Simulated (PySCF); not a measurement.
# Run report: C5H5F5, NMR shielding calculation

System: C5H5F5.
Method: GIAO PBE0/pcSseg-1 NMR shielding, non-relativistic, gas phase (PySCF 2.14.0).

The geometry comes from this level: GFN2-xTB, MD frame at 1000 fs, 300 K. It belongs to a series of runs on one base structure; here: MD frame at 1000 fs, 300 K. Figures and captions count atoms from 1; the log counts them from 0 in places.

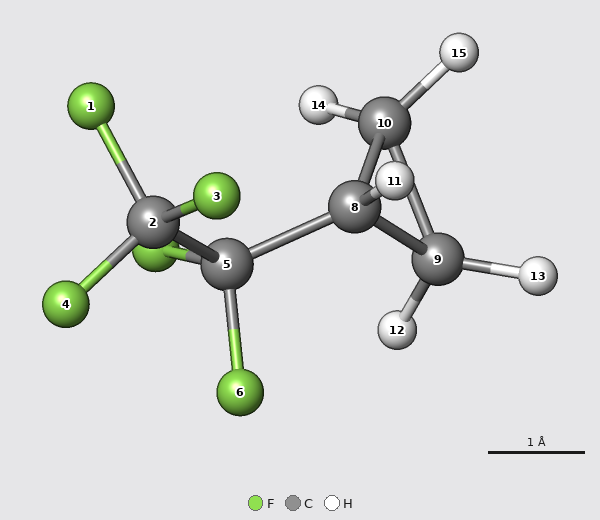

Figure 1. The structure (ball-and-stick view, seen at an oblique angle; atoms are numbered from 1 in the order of the input). Bond lengths as drawn: C–C 1.48 to 1.56 Å, C–F 1.30 to 1.41 Å and C–H 1.05 to 1.11 Å.

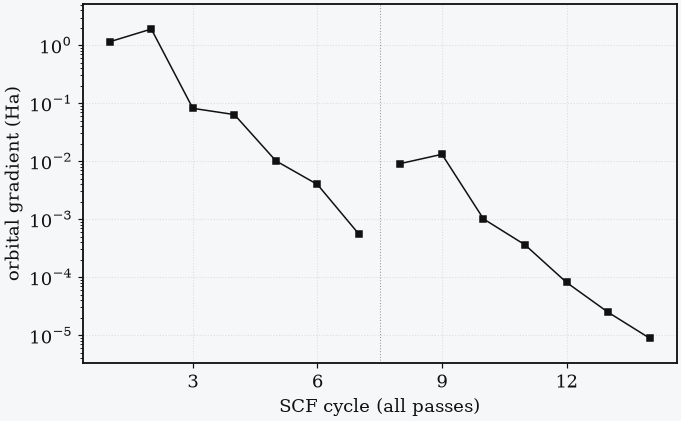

Figure 2. Convergence of the self-consistent field: orbital gradient against the SCF cycle. The dotted line marks the change from a coarse to the final integration grid. The first 7 cycles use a coarse grid, the final grid takes over at cycle 8, and the field converges after 14 cycles in all.

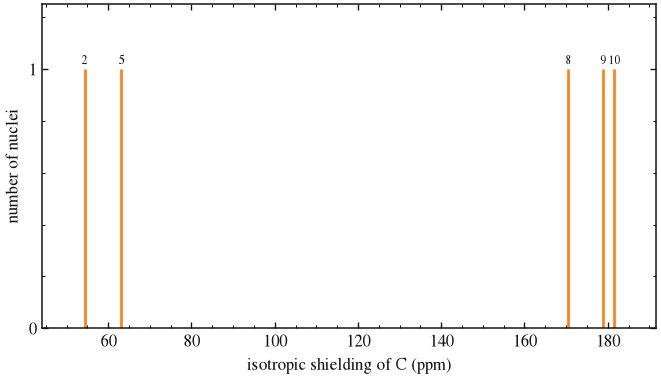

Figure 3. Isotropic shieldings of the carbon nuclei in this fixed geometry, labelled by atom number; shielding grows to the right, so chemical shift grows to the left. The least shielded is C2 (54.3 ppm), the most shielded C10 (181.5 ppm).

These pictures come from the run below.

### Input file
```
{"job": {"kind": "nmr", "xc": "PBE0", "basis": "pcSseg-1", "pop": false}, "charge": 0, "multiplicity": 1}
F     -2.243400    -0.276300     1.408500
C     -2.169600     0.199100     0.078400
F     -2.785800    -0.752000    -0.599600
F     -2.926700     1.256600     0.005200
C     -0.682800     0.530200    -0.243300
F     -0.794600     1.414500    -1.279600
F     -0.069500     1.200000     0.794800
C      0.066400    -0.652500    -0.710500
C      1.423000    -0.365100    -1.248600
C      1.286300    -1.093200     0.108700
H     -0.529800    -1.409000    -1.165200
H      1.804300     0.675200    -1.183100
H      1.836500    -0.858000    -2.108500
H      1.604100    -0.596300     0.980900
H      1.553500    -2.146400     0.011100
```

The first line tells a small driver script what to run in PySCF; the rest is the geometry in Å.

Run as:
```bash
OMP_NUM_THREADS=1 python <driver script> task.json out
```

### Output
```
coarse grid: 13960 points
cycle   1  E = -691.6469245308  dE =  1.684e+00  |g| = 1.146e+00  |ddm| = 3.415e+00
cycle   2  E = -691.3116811496  dE =  3.352e-01  |g| = 1.898e+00  |ddm| = 1.598e+00
cycle   3  E = -691.8714028433  dE = -5.597e-01  |g| = 8.136e-02  |ddm| = 1.031e+00
cycle   4  E = -691.8719993994  dE = -5.966e-04  |g| = 6.351e-02  |ddm| = 9.944e-02
cycle   5  E = -691.8727295182  dE = -7.301e-04  |g| = 1.011e-02  |ddm| = 4.794e-02
cycle   6  E = -691.8727421728  dE = -1.265e-05  |g| = 3.962e-03  |ddm| = 8.329e-03
cycle   7  E = -691.8727449213  dE = -2.748e-06  |g| = 5.505e-04  |ddm| = 3.102e-03
final grid: 140920 points
cycle   8  E = -691.9656005007  dE = -6.802e-05  |g| = 9.082e-03  |ddm| = 3.231e-02
cycle   9  E = -691.9655866344  dE =  1.387e-05  |g| = 1.311e-02  |ddm| = 1.527e-02
cycle  10  E = -691.9656177228  dE = -3.109e-05  |g| = 1.007e-03  |ddm| = 8.214e-03
cycle  11  E = -691.9656178989  dE = -1.761e-07  |g| = 3.596e-04  |ddm| = 8.785e-04
cycle  12  E = -691.9656179232  dE = -2.429e-08  |g| = 8.084e-05  |ddm| = 2.921e-04
cycle  13  E = -691.9656179244  dE = -1.215e-09  |g| = 2.473e-05  |ddm| = 8.036e-05
cycle  14  E = -691.9656179245  dE = -8.436e-11  |g| = 8.843e-06  |ddm| = 1.983e-05
converged SCF energy = -691.9656179245

GIAO shielding tensors (ppm)
atom      isotropic    diamagn.    paramagn.     s11        s22        s33       span
  0 F      229.242     474.437    -245.195    114.624    205.196    367.906    253.282
  1 C       54.306     241.083    -186.778     45.691     55.664     61.561     15.870
  2 F      258.850     471.391    -212.541    193.963    251.298    331.288    137.324
  3 F      269.275     467.093    -197.818    199.565    283.078    325.181    125.616
  4 C       63.101     236.727    -173.627     38.882     69.484     80.936     42.054
  5 F      277.136     473.373    -196.237    194.776    306.115    330.517    135.741
  6 F      300.144     475.401    -175.257    177.707    348.650    374.074    196.366
  7 C      170.542     254.219     -83.677    138.923    160.633    212.071     73.148
  8 C      178.847     252.239     -73.393    148.663    177.777    210.100     61.437
  9 C      181.512     248.540     -67.029    151.072    177.225    216.238     65.166
 10 H       30.256      31.922      -1.666     22.799     29.607     38.363     15.564
 11 H       30.052      29.939       0.113     24.361     28.014     37.781     13.420
 12 H       30.724      30.249       0.475     25.153     25.938     41.082     15.930
 13 H       31.066      31.017       0.048     25.091     29.072     39.035     13.944
 14 H       30.927      29.247       1.680     24.864     25.924     41.993     17.129
```

### Summary

| quantity | value |
| --- | --- |
| outcome | converged |
| total energy | −691.965618 hartree |
| HOMO | −8.93 eV |
| LUMO | 0.87 eV |
| dipole moment | 2.83 D |
| isotropic shielding, F | 229.2 to 300.1 ppm |
| isotropic shielding, C | 54.3 to 181.5 ppm |
| isotropic shielding, H | 30.1 to 31.1 ppm |
| hardware | 1 CPU thread, shared host |
| wall time | 71 s |
| peak memory | 0.88 GiB |

Hardware used: one thread of Intel Xeon at 2.5 GHz. The machine was shared with other jobs.
